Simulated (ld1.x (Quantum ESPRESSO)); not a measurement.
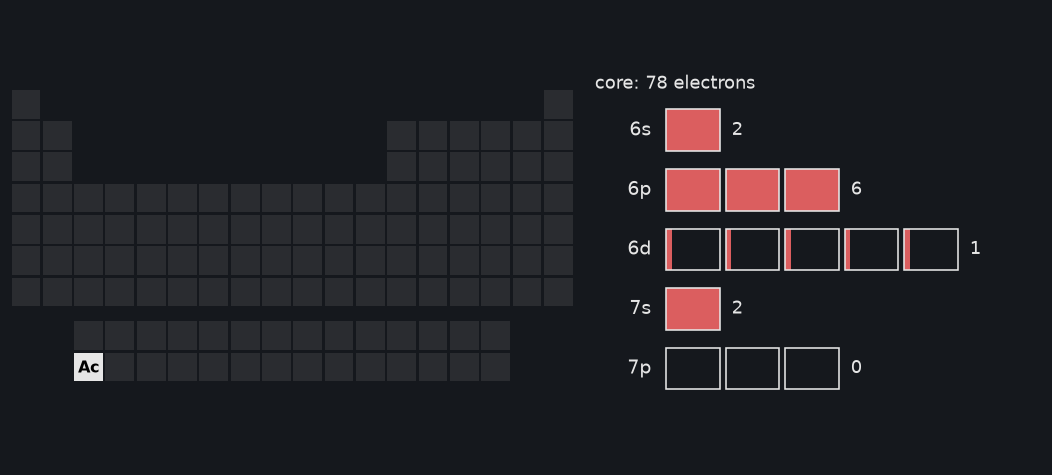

Fig. 1: Left, the place of actinium in the periodic table; right, the valence shells of the reference configuration: a box for each of the 2l + 1 orbitals, shaded by the share of the shell that is filled, with the electron count at the right.

# Ac: pseudopotential generation (part 1 of 2)

Actinium (Ac, Z = 89), core [Xe] 4f14 5d10, reference valence 6s2 6p6 6d1 7s2 7p0, valence charge 11. Computed at this level: TM potential, Wu–Cohen, fully relativistic, made with ld1.x (Quantum ESPRESSO) 7.5.

**Output**
```
     Program LD1 v.7.5
 classical turning point too close to mesh           7           0          -1
 classical turning point too close to mesh           7           1           1
 classical turning point too close to mesh           7           1          -2
     --------------------------- All-electron run ----------------------------

     Ac
     dirac relativistic calculation

     atomic number is 89.00
     dft =WC   lsd =0 sic =0 latt =0  beta=0.20 tr2=1.0E-14
     Exchange-correlation= WC
                           (   1   4  11   4   0   0   0)
     mesh =1289 r(mesh) = 100.62127 a.u. xmin = -7.00 dx = 0.01250
     1 Ry =  13.60569312 eV, c = 137.03599908

     n l j   nl                  e(Ry)          e(Ha)          e(eV)
     Spin orbit split results
     1 0 0.5 1S 1( 2.00)     -7855.7364     -3927.8682   -106882.7387
     2 0 0.5 2S 1( 2.00)     -1448.6034      -724.3017    -19709.2535
     2 1 0.5 2P 1( 2.00)     -1395.1604      -697.5802    -18982.1246
     2 1 1.5 2P 1( 4.00)     -1156.1684      -578.0842    -15730.4720
     3 0 0.5 3S 1( 2.00)      -361.1254      -180.5627     -4913.3617
     3 1 0.5 3P 1( 2.00)      -336.9036      -168.4518     -4583.8073
     3 1 1.5 3P 1( 4.00)      -282.3320      -141.1660     -3841.3232
     4 0 0.5 4S 1( 2.00)       -89.6883       -44.8442     -1220.2716
     4 1 0.5 4P 1( 2.00)       -78.9008       -39.4504     -1073.5000
     4 1 1.5 4P 1( 4.00)       -64.9188       -32.4594      -883.2652
     3 2 1.5 3D 1( 4.00)      -243.5747      -121.7874     -3314.0027
     3 2 2.5 3D 1( 6.00)      -232.3227      -116.1614     -3160.9116
     5 0 0.5 5S 1( 2.00)       -19.2211        -9.6105      -261.5160
     5 1 0.5 5P 1( 2.00)       -15.1635        -7.5817      -206.3095
     5 1 1.5 5P 1( 4.00)       -12.0227        -6.0113      -163.5768
     4 2 1.5 4D 1( 4.00)       -47.6210       -23.8105      -647.9162
     4 2 2.5 4D 1( 6.00)       -45.0308       -22.5154      -612.6751
     6 0 0.5 6S 1( 2.00)        -2.9673        -1.4837       -40.3727
     5 2 1.5 5D 1( 4.00)        -6.1221        -3.0610       -83.2948
     5 2 2.5 5D 1( 6.00)        -5.6681        -2.8340       -77.1184
     4 3 2.5 4F 1( 6.00)       -22.3625       -11.1812      -304.2569
     4 3 3.5 4F 1( 8.00)       -21.7102       -10.8551      -295.3820
     6 1 0.5 6P 1( 2.00)        -1.8440        -0.9220       -25.0883
     6 1 1.5 6P 1( 4.00)        -1.3496        -0.6748       -18.3617
     6 2 1.5 6D 1( 0.40)        -0.1834        -0.0917        -2.4957
     6 2 2.5 6D 1( 0.60)        -0.1556        -0.0778        -2.1176
     7 0 0.5 7S 1( 2.00)        -0.2926        -0.1463        -3.9812
     7 1 0.5 7P 1( 0.00)        -0.1136        -0.0568        -1.5451
     7 1 1.5 7P 1( 0.00)        -0.0752        -0.0376        -1.0236
     Averaged results
     1 0     1S 1( 2.00)     -7855.7364     -3927.8682   -106882.7387
     2 0     2S 1( 2.00)     -1448.6034      -724.3017    -19709.2535
     2 1     2P 1( 6.00)     -1235.8324      -617.9162    -16814.3562
     3 0     3S 1( 2.00)      -361.1254      -180.5627     -4913.3617
     3 1     3P 1( 6.00)      -300.5226      -150.2613     -4088.8179
     4 0     4S 1( 2.00)       -89.6883       -44.8442     -1220.2716
     4 1     4P 1( 6.00)       -69.5795       -34.7897      -946.6768
     3 2     3D 1(10.00)      -236.8235      -118.4118     -3222.1480
     5 0     5S 1( 2.00)       -19.2211        -9.6105      -261.5160
     5 1     5P 1( 6.00)       -13.0696        -6.5348      -177.8210
     4 2     4D 1(10.00)       -46.0669       -23.0334      -626.7715
     6 0     6S 1( 2.00)        -2.9673        -1.4837       -40.3727
     5 2     5D 1(10.00)        -5.8497        -2.9248       -79.5890
     4 3     4F 1(14.00)       -21.9897       -10.9949      -299.1855
     6 1     6P 1( 6.00)        -1.5144        -0.7572       -20.6039
     6 2     6D 1( 1.00)        -0.1668        -0.0834        -2.2689
     7 0     7S 1( 2.00)        -0.2926        -0.1463        -3.9812
     7 1     7P 1( 0.00)        -0.0880        -0.0440        -1.1975

     final scf error:  8.6E-15 reached in  34 iterations

     Etot =  -51569.086563 Ry,  -25784.543281 Ha, -701633.166408 eV

     Ekin =   62200.451538 Ry,   31100.225769 Ha,  846280.255744 eV
     Encl = -132247.572810 Ry,  -66123.786405 Ha,-1799319.891911 eV
     Eh   =   19376.049758 Ry,    9688.024879 Ha,  263624.586943 eV
     Exc  =    -898.015050 Ry,    -449.007525 Ha,  -12218.117184 eV

     normalization and overlap integrals

     s(1S/1S) =  1.000000  <r> =   0.0143  <r2> =    0.0003  r(max) =   0.0086
     s(2S/2S) =  1.000000  <r> =   0.0594  <r2> =    0.0043  r(max) =   0.0510
     s(2P/2P) =  1.000000  <r> =   0.0483  <r2> =    0.0030  r(max) =   0.0373
     s(2P/2P) =  1.000000  <r> =   0.0581  <r2> =    0.0041  r(max) =   0.0456
     s(3S/3S) =  1.000000  <r> =   0.1546  <r2> =    0.0275  r(max) =   0.1439
     s(3P/3P) =  1.000000  <r> =   0.1455  <r2> =    0.0248  r(max) =   0.1335
     s(3P/3P) =  1.000000  <r> =   0.1632  <r2> =    0.0310  r(max) =   0.1513
     s(4S/4S) =  1.000000  <r> =   0.3375  <r2> =    0.1287  r(max) =   0.3203
     s(4P/4P) =  1.000000  <r> =   0.3365  <r2> =    0.1290  r(max) =   0.3163
     s(4P/4P) =  1.000000  <r> =   0.3724  <r2> =    0.1576  r(max) =   0.3495
     s(3D/3D) =  1.000000  <r> =   0.1411  <r2> =    0.0233  r(max) =   0.1164
     s(3D/3D) =  1.000000  <r> =   0.1463  <r2> =    0.0250  r(max) =   0.1208
     s(5S/5S) =  1.000000  <r> =   0.7146  <r2> =    0.5710  r(max) =   0.6780
     s(5P/5P) =  1.000000  <r> =   0.7478  <r2> =    0.6282  r(max) =   0.6951
     s(5P/5P) =  1.000000  <r> =   0.8281  <r2> =    0.7700  r(max) =   0.7683
     s(4D/4D) =  1.000000  <r> =   0.3710  <r2> =    0.1587  r(max) =   0.3409
     s(4D/4D) =  1.000000  <r> =   0.3820  <r2> =    0.1680  r(max) =   0.3495
     s(6S/6S) =  1.000000  <r> =   1.6022  <r2> =    2.8685  r(max) =   1.4716
     s(5D/5D) =  1.000000  <r> =   0.9451  <r2> =    1.0162  r(max) =   0.8491
     s(5D/5D) =  1.000000  <r> =   0.9748  <r2> =    1.0811  r(max) =   0.8705
     s(4F/4F) =  1.000000  <r> =   0.3761  <r2> =    0.1666  r(max) =   0.3009
     s(4F/4F) =  1.000000  <r> =   0.3817  <r2> =    0.1714  r(max) =   0.3046
     s(6P/6P) =  1.000000  <r> =   1.8090  <r2> =    3.6820  r(max) =   1.6062
     s(6P/6P) =  1.000000  <r> =   2.0507  <r2> =    4.7419  r(max) =   1.7974
     s(6D/6D) =  1.000000  <r> =   3.4334  <r2> =   14.0094  r(max) =   2.5828
     s(6D/6D) =  1.000000  <r> =   3.6344  <r2> =   15.7416  r(max) =   2.7152
     s(7S/7S) =  1.000000  <r> =   4.3085  <r2> =   20.9095  r(max) =   3.7579
     s(7P/7P) =  1.000000  <r> =   5.6253  <r2> =   36.2092  r(max) =   4.7061
     s(7P/7P) =  1.000000  <r> =   6.5207  <r2> =   48.8611  r(max) =   5.3327

     ------------------------ End of All-electron run ------------------------

     --------------------- Generating NC pseudopotential ---------------------

      Generating local pot.: lloc=2, j= 1.50, matching radius rcloc =   3.9000

      Generating local pot.: lloc=2, j= 2.50, matching radius rcloc =   3.9000

      Computing core charge for nlcc:

       r > 1.01 : true rho core
       r < 1.01 : rho core = a sin(br)/r    a=  34.25  b=   2.51

      Integrated core pseudo-charge :  21.91

     Fully relativistic calculation: |psi|^2

     Wfc 6S LC norm =  0.99975726 SC norm =  0.00024273 missing  0.00000000

     Wfc 6P LC norm =  0.99981020 SC norm =  0.00018979 missing  0.00000001

     Wfc 6P LC norm =  0.99985154 SC norm =  0.00014837 missing  0.00000010

      Wfc   6S  rcut= 1.668  Using Troullier-Martins method

      Wfc   6P  rcut= 3.530  Using Troullier-Martins method

      Wfc   6P  rcut= 3.530  Using Troullier-Martins method

      Wfc   5F  rcut= 3.115  Using Troullier-Martins method

      Wfc   5F  rcut= 3.115  Using Troullier-Martins method

     ------------------- End of pseudopotential generation -------------------

 classical turning point too close to mesh           7           0          -1
 classical turning point too close to mesh           7           1           1
 classical turning point too close to mesh           7           1          -2
     --------------------------- All-electron run ----------------------------

     Ac
     dirac relativistic calculation

     atomic number is 89.00
     dft =WC   lsd =0 sic =0 latt =0  beta=0.20 tr2=1.0E-14
     Exchange-correlation= WC
                           (   1   4  11   4   0   0   0)
     mesh =1289 r(mesh) = 100.62127 a.u. xmin = -7.00 dx = 0.01250
     1 Ry =  13.60569312 eV, c = 137.03599908

     n l j   nl                  e(Ry)          e(Ha)          e(eV)
     Spin orbit split results
     1 0 0.5 1S 1( 2.00)     -7855.7364     -3927.8682   -106882.7387
     2 0 0.5 2S 1( 2.00)     -1448.6034      -724.3017    -19709.2535
     2 1 0.5 2P 1( 2.00)     -1395.1604      -697.5802    -18982.1246
     2 1 1.5 2P 1( 4.00)     -1156.1684      -578.0842    -15730.4720
     3 0 0.5 3S 1( 2.00)      -361.1254      -180.5627     -4913.3617
     3 1 0.5 3P 1( 2.00)      -336.9036      -168.4518     -4583.8073
     3 1 1.5 3P 1( 4.00)      -282.3320      -141.1660     -3841.3232
     4 0 0.5 4S 1( 2.00)       -89.6883       -44.8442     -1220.2716
     4 1 0.5 4P 1( 2.00)       -78.9008       -39.4504     -1073.5000
     4 1 1.5 4P 1( 4.00)       -64.9188       -32.4594      -883.2652
     3 2 1.5 3D 1( 4.00)      -243.5747      -121.7874     -3314.0027
     3 2 2.5 3D 1( 6.00)      -232.3227      -116.1614     -3160.9116
     5 0 0.5 5S 1( 2.00)       -19.2211        -9.6105      -261.5160
     5 1 0.5 5P 1( 2.00)       -15.1635        -7.5817      -206.3095
     5 1 1.5 5P 1( 4.00)       -12.0227        -6.0113      -163.5768
     4 2 1.5 4D 1( 4.00)       -47.6210       -23.8105      -647.9162
     4 2 2.5 4D 1( 6.00)       -45.0308       -22.5154      -612.6751
     6 0 0.5 6S 1( 2.00)        -2.9673        -1.4837       -40.3727
     5 2 1.5 5D 1( 4.00)        -6.1221        -3.0610       -83.2948
     5 2 2.5 5D 1( 6.00)        -5.6681        -2.8340       -77.1184
     4 3 2.5 4F 1( 6.00)       -22.3625       -11.1812      -304.2569
     4 3 3.5 4F 1( 8.00)       -21.7102       -10.8551      -295.3820
     6 1 0.5 6P 1( 2.00)        -1.8440        -0.9220       -25.0883
     6 1 1.5 6P 1( 4.00)        -1.3496        -0.6748       -18.3617
     6 2 1.5 6D 1( 0.40)        -0.1834        -0.0917        -2.4957
     6 2 2.5 6D 1( 0.60)        -0.1556        -0.0778        -2.1176
     7 0 0.5 7S 1( 2.00)        -0.2926        -0.1463        -3.9812
     7 1 0.5 7P 1( 0.00)        -0.1136        -0.0568        -1.5451
     7 1 1.5 7P 1( 0.00)        -0.0752        -0.0376        -1.0236
     Averaged results
     1 0     1S 1( 2.00)     -7855.7364     -3927.8682   -106882.7387
     2 0     2S 1( 2.00)     -1448.6034      -724.3017    -19709.2535
     2 1     2P 1( 6.00)     -1235.8324      -617.9162    -16814.3562
     3 0     3S 1( 2.00)      -361.1254      -180.5627     -4913.3617
     3 1     3P 1( 6.00)      -300.5226      -150.2613     -4088.8179
     4 0     4S 1( 2.00)       -89.6883       -44.8442     -1220.2716
     4 1     4P 1( 6.00)       -69.5795       -34.7897      -946.6768
     3 2     3D 1(10.00)      -236.8235      -118.4118     -3222.1480
     5 0     5S 1( 2.00)       -19.2211        -9.6105      -261.5160
     5 1     5P 1( 6.00)       -13.0696        -6.5348      -177.8210
     4 2     4D 1(10.00)       -46.0669       -23.0334      -626.7715
     6 0     6S 1( 2.00)        -2.9673        -1.4837       -40.3727
     5 2     5D 1(10.00)        -5.8497        -2.9248       -79.5890
     4 3     4F 1(14.00)       -21.9897       -10.9949      -299.1855
     6 1     6P 1( 6.00)        -1.5144        -0.7572       -20.6039
     6 2     6D 1( 1.00)        -0.1668        -0.0834        -2.2689
     7 0     7S 1( 2.00)        -0.2926        -0.1463        -3.9812
     7 1     7P 1( 0.00)        -0.0880        -0.0440        -1.1975

     final scf error:  8.6E-15 reached in  34 iterations

     Etot =  -51569.086563 Ry,  -25784.543281 Ha, -701633.166408 eV

     Ekin =   62200.451538 Ry,   31100.225769 Ha,  846280.255744 eV
     Encl = -132247.572810 Ry,  -66123.786405 Ha,-1799319.891911 eV
     Eh   =   19376.049758 Ry,    9688.024879 Ha,  263624.586943 eV
     Exc  =    -898.015050 Ry,    -449.007525 Ha,  -12218.117184 eV

     normalization and overlap integrals

     s(1S/1S) =  1.000000  <r> =   0.0143  <r2> =    0.0003  r(max) =   0.0086
     s(2S/2S) =  1.000000  <r> =   0.0594  <r2> =    0.0043  r(max) =   0.0510
     s(2P/2P) =  1.000000  <r> =   0.0483  <r2> =    0.0030  r(max) =   0.0373
     s(2P/2P) =  1.000000  <r> =   0.0581  <r2> =    0.0041  r(max) =   0.0456
     s(3S/3S) =  1.000000  <r> =   0.1546  <r2> =    0.0275  r(max) =   0.1439
     s(3P/3P) =  1.000000  <r> =   0.1455  <r2> =    0.0248  r(max) =   0.1335
     s(3P/3P) =  1.000000  <r> =   0.1632  <r2> =    0.0310  r(max) =   0.1513
     s(4S/4S) =  1.000000  <r> =   0.3375  <r2> =    0.1287  r(max) =   0.3203
     s(4P/4P) =  1.000000  <r> =   0.3365  <r2> =    0.1290  r(max) =   0.3163
     s(4P/4P) =  1.000000  <r> =   0.3724  <r2> =    0.1576  r(max) =   0.3495
     s(3D/3D) =  1.000000  <r> =   0.1411  <r2> =    0.0233  r(max) =   0.1164
     s(3D/3D) =  1.000000  <r> =   0.1463  <r2> =    0.0250  r(max) =   0.1208
     s(5S/5S) =  1.000000  <r> =   0.7146  <r2> =    0.5710  r(max) =   0.6780
     s(5P/5P) =  1.000000  <r> =   0.7478  <r2> =    0.6282  r(max) =   0.6951
     s(5P/5P) =  1.000000  <r> =   0.8281  <r2> =    0.7700  r(max) =   0.7683
     s(4D/4D) =  1.000000  <r> =   0.3710  <r2> =    0.1587  r(max) =   0.3409
     s(4D/4D) =  1.000000  <r> =   0.3820  <r2> =    0.1680  r(max) =   0.3495
     s(6S/6S) =  1.000000  <r> =   1.6022  <r2> =    2.8685  r(max) =   1.4716
     s(5D/5D) =  1.000000  <r> =   0.9451  <r2> =    1.0162  r(max) =   0.8491
     s(5D/5D) =  1.000000  <r> =   0.9748  <r2> =    1.0811  r(max) =   0.8705
     s(4F/4F) =  1.000000  <r> =   0.3761  <r2> =    0.1666  r(max) =   0.3009
     s(4F/4F) =  1.000000  <r> =   0.3817  <r2> =    0.1714  r(max) =   0.3046
     s(6P/6P) =  1.000000  <r> =   1.8090  <r2> =    3.6820  r(max) =   1.6062
     s(6P/6P) =  1.000000  <r> =   2.0507  <r2> =    4.7419  r(max) =   1.7974
     s(6D/6D) =  1.000000  <r> =   3.4334  <r2> =   14.0094  r(max) =   2.5828
     s(6D/6D) =  1.000000  <r> =   3.6344  <r2> =   15.7416  r(max) =   2.7152
     s(7S/7S) =  1.000000  <r> =   4.3085  <r2> =   20.9095  r(max) =   3.7579
     s(7P/7P) =  1.000000  <r> =   5.6253  <r2> =   36.2092  r(max) =   4.7061
     s(7P/7P) =  1.000000  <r> =   6.5207  <r2> =   48.8611  r(max) =   5.3327

     ------------------------ End of All-electron run ------------------------

     Computing logarithmic derivative in   4.23182

       Warning: n=1, l=0 expected 0 nodes, found 1
       Setting wfc to zero for this iteration
       (This warning will only be printed once per wavefunction)

       Warning: n=2, l=1 expected 0 nodes, found 1
       Setting wfc to zero for this iteration
       (This warning will only be printed once per wavefunction)

       Warning: n=2, l=0 expected 1 nodes, found 2
       Setting wfc to zero for this iteration
       (This warning will only be printed once per wavefunction)

     Computing logarithmic derivative in   4.23182
     Computing the partial wave expansion
     R is outside the sphere for l=    0 j= 0.50
     R is outside the sphere for l=    1 j= 0.50
     R is outside the sphere for l=    1 j= 1.50
       no projector for channel:   2
       no projector for channel:   2
     R is outside the sphere for l=    3 j= 2.50
     R is outside the sphere for l=    3 j= 3.50

     ---------------------- Testing the pseudopotential ----------------------

     Ac
     dirac relativistic calculation

     atomic number is 89.00   valence charge is 11.00
     dft =WC   lsd =0 sic =0 latt =0  beta=0.20 tr2=1.0E-14
     mesh =1289 r(mesh) = 100.62127 xmin = -7.00 dx = 0.01250

     n l  j  nl             e AE (Ry)       e PS (Ry)    De AE-PS (Ry)
     1 0 0.5 6S   1( 2.00)       -2.96734       -2.96736        0.00002
     2 1 0.5 6P   1( 2.00)       -1.84396       -1.84396       -0.00000
     2 1 1.5 6P   1( 4.00)       -1.34956       -1.34956       -0.00000
     3 2 1.5 6D   1( 0.40)       -0.18343       -0.16616       -0.01728  !
     3 2 2.5 6D   1( 0.60)       -0.15564       -0.16616        0.01051  !
     2 0 0.5 7S   1( 2.00)       -0.29261       -0.36079        0.06818  !
     3 1 0.5 7P   1( 0.00)       -0.11356       -0.11800        0.00444
     3 1 1.5 7P   1( 0.00)       -0.07524       -0.08041        0.00517  !

     eps = 4.5E-15  iter = 15

     Etot =  -51569.086563 Ry,  -25784.543281 Ha, -701633.166408 eV
     Etotps =  -106.489832 Ry,     -53.244916 Ha,   -1448.867972 eV

     Ekin =      14.259127 Ry,       7.129564 Ha,     194.005313 eV
     Encl =    -108.200241 Ry,     -54.100121 Ha,   -1472.139281 eV
     Ehrt =      48.432101 Ry,      24.216051 Ha,     658.952304 eV
     Ecxc =     -55.222335 Ry,     -27.611167 Ha,    -751.338141 eV
     (Ecc =     -43.674262 Ry,     -21.837131 Ha,    -594.218612 eV)
     Epseu=      -5.758484 Ry,      -2.879242 Ha,     -78.348166 eV

     ---------------------- End of pseudopotential test ----------------------
```

**Output of the test run (extracts)**
```
     ---------------------- Testing the pseudopotential ----------------------

     Ac
     dirac relativistic calculation

     atomic number is 89.00   valence charge is 11.00
     dft =WC   lsd =0 sic =0 latt =0  beta=0.20 tr2=1.0E-14
     mesh =1289 r(mesh) = 100.62127 xmin = -7.00 dx = 0.01250

     n l  j  nl             e AE (Ry)       e PS (Ry)    De AE-PS (Ry)
     1 0 0.5 6S   1( 2.00)       -2.96734       -2.96736        0.00002
     2 1 0.5 6P   1( 2.00)       -1.84396       -1.84396       -0.00000
     2 1 1.5 6P   1( 4.00)       -1.34956       -1.34956       -0.00000
     3 2 1.5 6D   1( 0.40)       -0.18343       -0.16616       -0.01728  !
     3 2 2.5 6D   1( 0.60)       -0.15564       -0.16616        0.01051  !
     2 0 0.5 7S   1( 2.00)       -0.29261       -0.36079        0.06818  !
     3 1 0.5 7P   1( 0.00)       -0.11356       -0.11800        0.00444
     3 1 1.5 7P   1( 0.00)       -0.07524       -0.08041        0.00517  !

     eps = 4.6E-15  iter = 15

     Etot =  -51569.086563 Ry,  -25784.543281 Ha, -701633.166407 eV
     Etotps =  -106.489832 Ry,     -53.244916 Ha,   -1448.867972 eV

     Ekin =      14.259127 Ry,       7.129564 Ha,     194.005313 eV
     Encl =    -108.200241 Ry,     -54.100121 Ha,   -1472.139281 eV
     Ehrt =      48.432101 Ry,      24.216051 Ha,     658.952304 eV
     Ecxc =     -55.222335 Ry,     -27.611167 Ha,    -751.338141 eV
     (Ecc =     -43.674262 Ry,     -21.837131 Ha,    -594.218612 eV)
     Epseu=      -5.758484 Ry,      -2.879242 Ha,     -78.348166 eV

     ---------------------- End of pseudopotential test ----------------------

     ---------------------- Testing the pseudopotential ----------------------

     Ac
     dirac relativistic calculation

     atomic number is 89.00   valence charge is 11.00
     dft =WC   lsd =0 sic =0 latt =0  beta=0.20 tr2=1.0E-14
     mesh =1289 r(mesh) = 100.62127 xmin = -7.00 dx = 0.01250

     n l  j  nl             e AE (Ry)       e PS (Ry)    De AE-PS (Ry)
     1 0 0.5 6S   1( 2.00)       -3.39341       -3.46059        0.06717  !
     2 1 0.5 6P   1( 2.00)       -2.26917       -2.33352        0.06435  !
     2 1 1.5 6P   1( 4.00)       -1.77267       -1.83088        0.05820  !
     3 2 1.5 6D   1( 0.40)       -0.56858       -0.59267        0.02409  !
     3 2 2.5 6D   1( 0.60)       -0.53452       -0.59267        0.05815  !
     2 0 0.5 7S   1( 1.00)       -0.63821       -0.78590        0.14769  !
     3 1 0.5 7P   1( 0.00)       -0.41812       -0.46887        0.05075  !
     3 1 1.5 7P   1( 0.00)       -0.35769       -0.40892        0.05124  !

     eps = 8.0E-16  iter = 12

     Etot =  -51568.623823 Ry,  -25784.311912 Ha, -701626.870518 eV
     Etotps =  -105.923026 Ry,     -52.961513 Ha,   -1441.156185 eV
     dEtot_ae =       0.462739 Ry
     dEtot_ps =       0.566806 Ry,   Delta E=      -0.104067 Ry

     Ekin =      14.043074 Ry,       7.021537 Ha,     191.065756 eV
     Encl =    -102.895724 Ry,     -51.447862 Ha,   -1399.967638 eV
     Ehrt =      43.423491 Ry,      21.711745 Ha,     590.806692 eV
     Ecxc =     -54.707731 Ry,     -27.353865 Ha,    -744.336594 eV
     (Ecc =     -43.674262 Ry,     -21.837131 Ha,    -594.218612 eV)
     Epseu=      -5.786137 Ry,      -2.893068 Ha,     -78.724401 eV
```

(Continued in part 2.) Outcome of the run: generated; no spin-orbit splitting in 6d; the pseudo-atom misses its reference levels by up to 0.93 eV (7s, which has no pseudo-wave of its own); ld1.x warns of wrong node counts.

Run time: the run behind this needed 3.5 s of wall time on one thread (processor not recorded).
